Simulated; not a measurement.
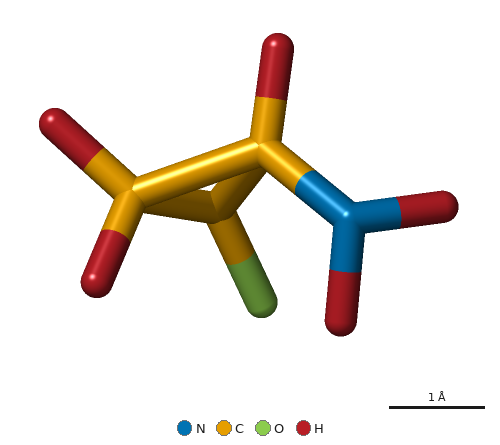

This is the input geometry for a relaxation of C3H5NO. The picture is a stick view, seen at a tilt.

The run was meant to prepare an end point of a later path (torsion) calculation, from a guessed geometry; whether the relaxed structure still is that end point isn't judged here.

The calculation used RKS r2SCAN-D4/def2-SVP.

Input file:
```yaml
crystal:
  periodic: [false, false, false]
  atoms:
    - { symbol: "N", position_ang: [-1.447, 0.0066, -0.1587] }
    - { symbol: C, position_ang: [-0.2023, -0.6178, 0.0552] }
    - { symbol: C, position_ang: [0.8423, 0.0867, 0.8167] }
    - { symbol: C, position_ang: [1.0363, -0.007, -0.6189] }
    - { symbol: O, position_ang: [1.0286, 0.8417, -1.4831] }
    - { symbol: H, position_ang: [-1.3448, 1.0596, -0.3805] }
    - { symbol: H, position_ang: [-1.9014, -0.3099, -1.0179] }
    - { symbol: H, position_ang: [-0.1828, -1.6808, 0.0931] }
    - { symbol: H, position_ang: [0.6833, 1.086, 1.275] }
    - { symbol: H, position_ang: [1.571, -0.5163, 1.4221] }
basis:
  gaussian: { orbitals: def2-SVP }
hamiltonian:
  xc: r2scan
  dispersion: d4
relax:
  f_tol: 0.015
  max_steps: 40
output:
  orbitals: {}
```

Run as
```bash
dft run input.yaml --threads 2 --pin off --max-ram 3072MiB --backend cpu --events-out ev --progress --plain --runs-dir out
```

Q: Where does the relaxation end?

A: Over 13 accepted moves (15 points after the start) the energy falls by 0.978 eV. Largest force component: 3.7 eV/Å at the start, 0.011 eV/Å at the end. The line search rejected the trial steps at points 9, 13 of the run, counted from 0. The atom that moves furthest after the best rigid fit is O5 (0.46 Å). Largest moves by element: O 0.46 Å, H 0.19 Å, C 0.17 Å, N 0.09 Å. Among the contacts that change: C2–C3 1.472 → 1.564 Å, N1–H6 1.081 → 1.022 Å, C2–C4 1.537 → 1.478 Å, C2–H8 1.064 → 1.098 Å. Among the angles between lasting bonds that change: C2–C4–O5 125.9° → 147.4°, C3–C4–O5 131.3° → 145.1°, C4–C3–H10 114.3° → 121.0°. Cost: 43 s on 2 threads of Arm Neoverse V2, on a shared host, peak memory 0.19 GiB.

Final geometry:

```xyz
10

N    -1.5262   -0.0057   -0.1135
C    -0.1950   -0.5491   -0.0542
C     0.8933    0.1419    0.8308
C     0.9670    0.1496   -0.6435
O     1.4418    0.6947   -1.6056
H    -1.4839    1.0032   -0.2695
H    -2.0158   -0.3879   -0.9248
H    -0.1758   -1.6445    0.0221
H     0.6678    1.0910    1.3383
H     1.5101   -0.5443    1.4229
```

The end point in the same view:

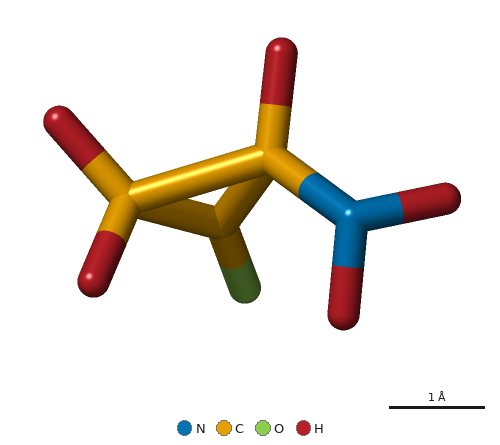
